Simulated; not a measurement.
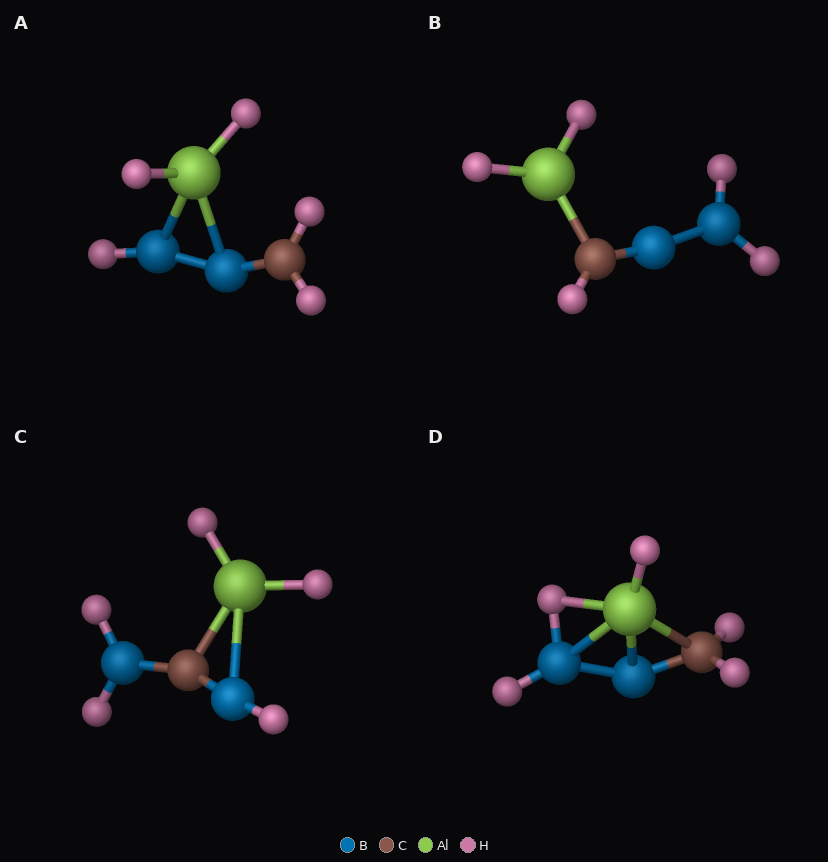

4 stationary structures of one formula. Geometries: PBE0-D4/def2-TZVP. Electronic energies: ωB97M-V/def2-TZVPP, without zero-point energy. No frequency run is at hand to confirm each as a minimum. Each is one conformer, not always the lowest.

**Which is lowest in energy, and by how much?**

C is lowest; D lies 2.9 kcal/mol above it, B lies 12.2 kcal/mol above it, A lies 30.0 kcal/mol above it.

Run times: 4 timed runs behind this (wB97M-V/def2-TZVPP; inputs of 9 atoms) needed 8.5 to 12 s of wall time each, on 2 threads of Intel Xeon Platinum 8259CL. The hosts were shared, and the program was a development build.
